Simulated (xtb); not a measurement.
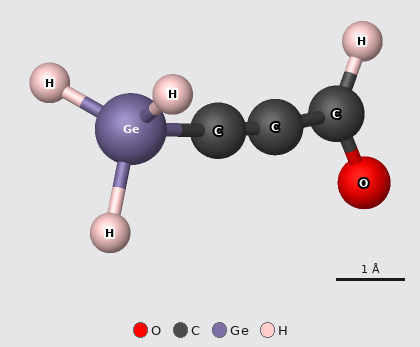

*The input geometry (ball-and-stick view, seen at a tilt). Sticks mark near contacts.*

Bond lengths as drawn: C–C 1.17 to 1.48 Å, C–Ge 1.94 Å, C–H 1.16 Å, C–O 1.23 Å and Ge–H 1.45 to 1.59 Å.

# Molecular dynamics of C3H4GeO

C3H4GeO, SMILES O=CC#[C][GeH3], computed with GFN0-xTB (xtb 6.7.1).

The dynamics carries a metadynamics bias.

**Input (mol.sdf)**
```

     RDKit          3D

  9  8  0  0  0  0  0  0  0  0999 V2000
    3.1882    0.3251   -0.7796 O   0  0  0  0  0  0  0  0  0  0  0  0
    2.1743    1.0265   -0.7271 C   0  0  0  0  0  0  0  0  0  0  0  0
    0.9506    0.3843   -0.1939 C   0  0  0  0  0  0  0  0  0  0  0  0
   -0.0925   -0.0832    0.0525 C   0  0  0  0  0  0  0  0  0  0  0  0
   -1.8473   -0.7148    0.5843 Ge  0  0  0  0  0  4  0  0  0  0  0  0
    2.1566    2.1701   -0.9269 H   0  0  0  0  0  0  0  0  0  0  0  0
   -1.6078   -2.2399    0.9479 H   0  0  0  0  0  0  0  0  0  0  0  0
   -2.7502   -0.5996   -0.5486 H   0  0  0  0  0  0  0  0  0  0  0  0
   -2.2641   -0.0551    1.8138 H   0  0  0  0  0  0  0  0  0  0  0  0
  2  1  2  0
  3  2  1  0
  4  3  3  0
  5  4  1  0
  6  2  1  0
  7  5  1  0
  8  5  1  0
  9  5  1  0
M  END
$$$$
```

**File xtb.inp**
```
$chrg 0
$spin 0
$md
   temp=200
   time=0.5
   step=4
   dump=48
   hmass=4
   shake=2
$metadyn
   kpush=0.045
   alp=0.6
$wall
   potential=logfermi
   sphere: 8.6, all
$end
```

Launch command:
```bash
xtb mol.sdf --metadyn 100 --gfn 0 -I xtb.inp > out.txt
```

**Output**
```
* xtb version 6.7.1
   ID    Z sym.   atoms
    1    8 O      1
    2    6 C      2-4
    3   32 Ge     5
    4    1 H      6-9
spherical wallpotential with radius    4.5509244 Å

           -------------------------------------------------
          |                Calculation Setup                |
           -------------------------------------------------

          program call               : xtb mol.sdf --metadyn 100 --gfn 0 -I xtb.inp
          coordinate file            : mol.sdf
          omp threads                :                     1

           -------------------------------------------------
          |                 G F N 0 - x T B                 |
           -------------------------------------------------

      * Hamiltonian:
        H0-scaling (s, p, d)           2.000000    2.486800    2.270000
        zeta-weighting                 1.000000
      * Dispersion:
        s8                             2.850000
        a1                             0.800000
        a2                             4.600000
        s9                             0.000000
      * Repulsion:
        kExp                           1.500000
        rExp                           1.000000
      * Coulomb:
        alpha                          0.000000
        third order                    atomic
        anisotropic                    false
      * Polar bond correction:
        rad-shift                      0.053700
        strength                      -0.012900
        en-exp                         3.484700
        en-scale                       0.509700

          ...................................................
          :                      SETUP                      :
          :.................................................:
          :  # basis functions                  34          :
          :  # atomic orbitals                  33          :
          :  # shells                           19          :
          :  # electrons                        26          :
          :  electronic temp.          300.0000000     K    :
          :  accuracy                    1.0000000          :
          :  -> integral cutoff          0.2500000E+02      :
          :  -> integral neglect         0.1000000E-07      :
          ...................................................
  Checking positiv definite overlap ...  done.

         #    Occupation            Energy/Eh            Energy/eV
      -------------------------------------------------------------
         1        2.0000           -0.6856070             -18.6563
       ...           ...                  ...                  ...
         7        2.0000           -0.5091125             -13.8537
         8        2.0000           -0.5000803             -13.6079
         9        2.0000           -0.4973292             -13.5330
        10        2.0000           -0.4851559             -13.2018
        11        2.0000           -0.4570843             -12.4379
        12        2.0000           -0.4551154             -12.3843
        13        2.0000           -0.4103647             -11.1666 (HOMO)
        14                         -0.3079530              -8.3798 (LUMO)
        15                         -0.2344102              -6.3786
        16                         -0.1881049              -5.1186
        17                         -0.1559557              -4.2438
        18                         -0.1297368              -3.5303
       ...                                ...                  ...
        33                          1.3556579              36.8893
      -------------------------------------------------------------
                  HL-Gap            0.1024118 Eh            2.7868 eV
             Fermi-level            0.0000000 Eh            0.0000 eV

 EHT (total)                   0 d,  0 h,  0 min,  0.002 sec
 EHT setup                      ...        0 min,  0.000 sec (  2.276%)
 Coordination number            ...        0 min,  0.000 sec (  1.208%)
 EEQ model density              ...        0 min,  0.000 sec (  1.431%)
 D4 Dispersion                  ...        0 min,  0.000 sec (  4.954%)
 Integral evaluation            ...        0 min,  0.001 sec ( 25.675%)
 Cholesky factorization         ...        0 min,  0.000 sec (  2.253%)
 Zeroth order Hamiltonian       ...        0 min,  0.000 sec ( 16.734%)
 Gradient calculation           ...        0 min,  0.001 sec ( 40.167%)

         :::::::::::::::::::::::::::::::::::::::::::::::::::::
         ::                     SUMMARY                     ::
         :::::::::::::::::::::::::::::::::::::::::::::::::::::
         :: total energy             -13.845870912434 Eh    ::
         :: gradient norm              0.187880665894 Eh/a0 ::
         :: HOMO-LUMO gap              2.786766098812 eV    ::
         ::.................................................::
         :: H0 energy                -13.937218128796 Eh    ::
         :: repulsion energy           0.226898306571 Eh    ::
         :: electrostat energy        -0.120642144484 Eh    ::
         :: -> Gsolv                   0.000000000000 Eh    ::
         ::    -> Gsasa                0.000000000000 Eh    ::
         ::    -> Gshift               0.000000000000 Eh    ::
         :: dispersion energy         -0.002025856937 Eh    ::
         :: short-range corr.         -0.012883089656 Eh    ::
         :: add. restraining           0.000000000869 Eh    ::
         :: total charge              -0.000000000000 e     ::
         :::::::::::::::::::::::::::::::::::::::::::::::::::::

           -------------------------------------------------
          |                Property Printout                |
           -------------------------------------------------

    * Orbital Energies and Occupations

         #    Occupation            Energy/Eh            Energy/eV
      -------------------------------------------------------------
         1        2.0000           -0.6856070             -18.6563
         2        2.0000           -0.6558744             -17.8473
         3        2.0000           -0.6415771             -17.4582
         4        2.0000           -0.6009024             -16.3514
         5        2.0000           -0.5583903             -15.1946
         6        2.0000           -0.5120155             -13.9327
         7        2.0000           -0.5091125             -13.8537
         8        2.0000           -0.5000803             -13.6079
         9        2.0000           -0.4973292             -13.5330
        10        2.0000           -0.4851559             -13.2018
        11        2.0000           -0.4570843             -12.4379
        12        2.0000           -0.4551154             -12.3843
        13        2.0000           -0.4103647             -11.1666 (HOMO)
        14                         -0.3079530              -8.3798 (LUMO)
        15                         -0.2344102              -6.3786
        16                         -0.1881049              -5.1186
        17                         -0.1559557              -4.2438
        18                         -0.1297368              -3.5303
        19                         -0.1166545              -3.1743
        20                         -0.1091300              -2.9696
        21                         -0.1034012              -2.8137
        22                         -0.0893505              -2.4314
        23                         -0.0818046              -2.2260
        24                          0.0235027               0.6395
       ...                                ...                  ...
        33                          1.3556579              36.8893
      -------------------------------------------------------------
                  HL-Gap            0.1024118 Eh            2.7868 eV
             Fermi-level            0.0000000 Eh            0.0000 eV

     #   Z          covCN         q      C6AA      α(0)
     1   8          0.858    -0.458    22.789     6.406
     2   6          2.741     0.317    22.847     7.801
     3   6          1.964     0.018    31.135     9.001
     4   6          1.873    -0.305    41.227    10.359
     5  32          3.691     0.651   173.559    23.501
     6   1          0.908     0.054     2.269     2.356
     7   1          0.907    -0.071     4.642     3.370
     8   1          0.946    -0.104     5.689     3.729
     9   1          0.945    -0.103     5.674     3.724

 Mol. C6AA /au·bohr⁶  :       1848.024537
 Mol. C8AA /au·bohr⁸  :      70978.342111
 Mol. α(0) /au        :         70.246842

Wiberg/Mayer (AO) data.
largest (>0.10) Wiberg bond orders for each atom

 ---------------------------------------------------------------------------
     #   Z sym  total        # sym  WBO       # sym  WBO       # sym  WBO
 ---------------------------------------------------------------------------
     1   8      2.054 --     2      1.880
     2   6      3.885 --     1      1.880     3      1.023     6      0.930
     3   6      3.936 --     4      2.753     2      1.023
     4   6      3.896 --     3      2.753     5      0.942
     5  32      3.765 --     4      0.942     9      0.907     8      0.907
                             7      0.896
     6   1      0.996 --     2      0.930
     7   1      0.958 --     5      0.896
     8   1      0.974 --     5      0.907
     9   1      0.973 --     5      0.907
 ---------------------------------------------------------------------------

 dipole moment from electron density (au)
     X       Y       Z
  -1.0422   0.8671  -0.0497  total (Debye):    3.448

           -------------------------------------------------
          | TOTAL ENERGY              -13.845870912434 Eh   |
          | GRADIENT NORM               0.187880665894 Eh/α |
          | HOMO-LUMO GAP               2.786766098812 eV   |
           -------------------------------------------------
           -------------------------------------------------
          |                  Meta Dynamics                  |
           -------------------------------------------------
 trajectories on xtb.trj or xtb.trj.<n>

 MD time /ps        :    0.50
 dt /fs             :    4.00
 SCC accuracy       :    2.00
 temperature /K     :  200.00
 max steps          :   125
 block length (av.) :  1250
 dumpstep(trj) /fs  :   48.00    12
 dumpstep(coords)/fs: 1000.00   250
 H atoms mass (amu) :     4
 # deg. of freedom  :    19
 SHAKE on. # bonds  :           8  all: T
 Berendsen THERMOSTAT on
 --- metadynamics parameter ---
 kpush  :    0.045
 alpha  :    0.600
 update :     100
         time (ps)    <Epot>      Ekin   <T>   T     Etot
      0    0.00      0.00000   0.0140    0.    0.   -13.83116
 average properties
 Epot               :  -13.726873344226588
 Epot (accurate SCC):  -13.836385012223673
 Ekin               :   1.6075527780342620E-002
 Etot               :  -13.710797816446247
 T                  :   534.34262823704978
 normal exit of md()

------------------------------------------------------------------------
------------------------------------------------------------------------
 total:
 *  cpu-time:     0 d,  0 h,  0 min,  0.249 sec
 * ratio c/w:     1.000 speedup
 SCF:
 *  cpu-time:     0 d,  0 h,  0 min,  0.002 sec
 * ratio c/w:     1.000 speedup
 MD:
 *  cpu-time:     0 d,  0 h,  0 min,  0.237 sec
 * ratio c/w:     1.000 speedup
```

**Standard error**
```
normal termination of xtb
```

**Trajectory as extended XYZ (Å, eV, eV/Å), 11 frames, from step=0 to step=10**
```
9
Properties=species:S:1:pos:R:3 step=0 time_fs=0.0 energy=-376.74698
O     3.1882    0.3251   -0.7796
C     2.1743    1.0265   -0.7271
C     0.9506    0.3843   -0.1939
C    -0.0925   -0.0832    0.0525
Ge   -1.8473   -0.7148    0.5843
H     2.1566    2.1701   -0.9269
H    -1.6078   -2.2399    0.9479
H    -2.7502   -0.5996   -0.5486
H    -2.2641   -0.0551    1.8138
9
Properties=species:S:1:pos:R:3 step=1 time_fs=48.0 energy=-376.56305
O     3.1840    0.2384   -0.9605
C     2.2191    0.9273   -0.6183
C     0.8496    0.4704   -0.2868
C    -0.2479    0.2555    0.0545
Ge   -1.8260   -0.7358    0.5912
H     2.4038    2.0155   -0.2582
H    -1.2592   -2.1308    1.0896
H    -2.6533   -1.0759   -0.5542
H    -2.6045    0.0451    1.5424
9
Properties=species:S:1:pos:R:3 step=2 time_fs=96.0 energy=-376.55472
O     2.9495    0.1930   -1.1687
C     2.2524    0.8910   -0.4274
C     0.8044    0.6879   -0.1905
C    -0.2863    0.2789   -0.0884
Ge   -1.7994   -0.7444    0.5631
H     2.7575    1.6672    0.2729
H    -1.0938   -1.6811    1.6309
H    -2.4354   -1.4308   -0.5489
H    -2.7353    0.0212    1.3746
9
Properties=species:S:1:pos:R:3 step=3 time_fs=144.0 energy=-376.58226
O     2.7556    0.3743   -1.4065
C     2.3027    0.7533   -0.3230
C     0.8371    0.7268   -0.1097
C    -0.2396    0.2853    0.0053
Ge   -1.7902   -0.7414    0.5552
H     2.8781    1.0767    0.6321
H    -1.2772   -1.2998    1.9482
H    -2.0023   -1.9080   -0.2851
H    -2.8871    0.2066    0.6916
9
Properties=species:S:1:pos:R:3 step=4 time_fs=192.0 energy=-376.63136
O     2.7507    0.7649   -1.5607
C     2.3868    0.5813   -0.3960
C     0.9452    0.4069   -0.1032
C    -0.1644    0.2497    0.2305
Ge   -1.8140   -0.7097    0.5759
H     3.0025    0.6331    0.5870
H    -1.9985   -0.9001    2.1396
H    -1.5688   -2.0083   -0.0286
H    -3.0752   -0.2043    0.0518
9
Properties=species:S:1:pos:R:3 step=5 time_fs=240.0 energy=-376.59049
O     2.6658    1.0989   -1.5669
C     2.4082    0.5322   -0.5014
C     1.0170    0.2441   -0.0823
C    -0.0240   -0.0651    0.3513
Ge   -1.8364   -0.7093    0.5992
H     3.1357    0.2977    0.3726
H    -2.5363   -0.2661    1.9516
H    -1.6079   -2.1345    0.4296
H    -2.5878   -0.1381   -0.5098
9
Properties=species:S:1:pos:R:3 step=6 time_fs=288.0 energy=-376.43630
O     2.5328    1.2576   -1.5533
C     2.3597    0.5932   -0.5279
C     1.1039    0.1112    0.0923
C     0.0841   -0.3585    0.4191
Ge   -1.8160   -0.7181    0.5655
H     3.2454    0.3692    0.1886
H    -2.3561    0.1915    1.7472
H    -2.4180   -1.9986    0.8971
H    -2.3451   -0.1807   -0.6803
9
Properties=species:S:1:pos:R:3 step=7 time_fs=336.0 energy=-376.45452
O     2.2492    1.2283   -1.4843
C     2.2951    0.6286   -0.4069
C     1.1820   -0.2056    0.1026
C     0.1322   -0.6836    0.2942
Ge   -1.7910   -0.6515    0.5413
H     3.1095    0.8269    0.3966
H    -1.9505    0.4871    1.6339
H    -2.1292   -1.9991    0.9674
H    -2.4072   -0.2055   -0.7006
9
Properties=species:S:1:pos:R:3 step=8 time_fs=384.0 energy=-376.38360
O     2.2116    1.1107   -1.4880
C     2.2448    0.7085   -0.3219
C     1.2489   -0.3317    0.0249
C     0.1402   -0.6899    0.1246
Ge   -1.7521   -0.6454    0.5467
H     2.7429    1.1657    0.6220
H    -1.8803    0.4148    1.7193
H    -2.4520   -1.8382    0.9932
H    -2.4184   -0.1148   -0.6344
9
Properties=species:S:1:pos:R:3 step=9 time_fs=432.0 energy=-376.46268
O     2.5211    1.0439   -1.5375
C     2.2048    0.7798   -0.3744
C     1.0162   -0.0710   -0.1341
C     0.1353   -0.7257    0.2692
Ge   -1.7811   -0.6706    0.5619
H     2.6658    1.1468    0.6260
H    -1.7959    0.2388    1.8612
H    -2.3550   -1.9669    0.8813
H    -2.4009    0.0439   -0.5453
9
Properties=species:S:1:pos:R:3 step=10 time_fs=480.0 energy=-376.60057
O     2.8883    0.9203   -1.5739
C     2.3165    0.7968   -0.4875
C     1.0255    0.1329   -0.1929
C    -0.0221   -0.2798    0.1227
Ge   -1.8370   -0.7351    0.6325
H     2.7662    1.2194    0.4960
H    -2.2374   -0.0412    2.0013
H    -2.2756   -2.1177    0.5435
H    -2.4833    0.0659   -0.3976
```

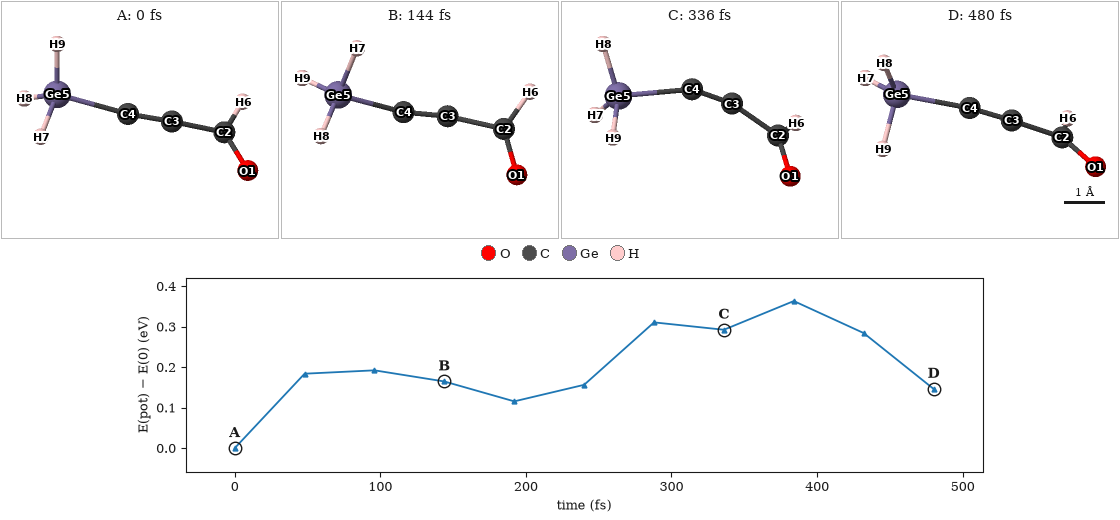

*Frames of the molecular dynamics (ball-and-stick, seen at a tilt) above the curves, on which the letters mark them.*

The trajectory kept here has 11 frames over 480 fs. The potential energy ends 0.146 eV above its first value. After an unweighted best fit of the last frame on the first, the root-mean-square displacement is 1.00 Å, and H6 has moved furthest (2.20 Å).

**Key numbers**

| quantity | value |
| --- | --- |
| outcome | finished |
| trajectory | 11 frames kept, 480 fs |
| electrons treated | 26 |
| potential energy (a single point apart from the frames shown) | −13.845871 hartree |
| dispersion energy (a single point apart from the frames shown) | −0.002026 hartree |
| basis functions (a single point apart from the frames shown) | 34 |
| hardware | 1 thread of Arm Neoverse N1, 24 GiB of memory available, shared host |
| peak memory | 0.073 GiB |

So short a trajectory is not equilibrated.
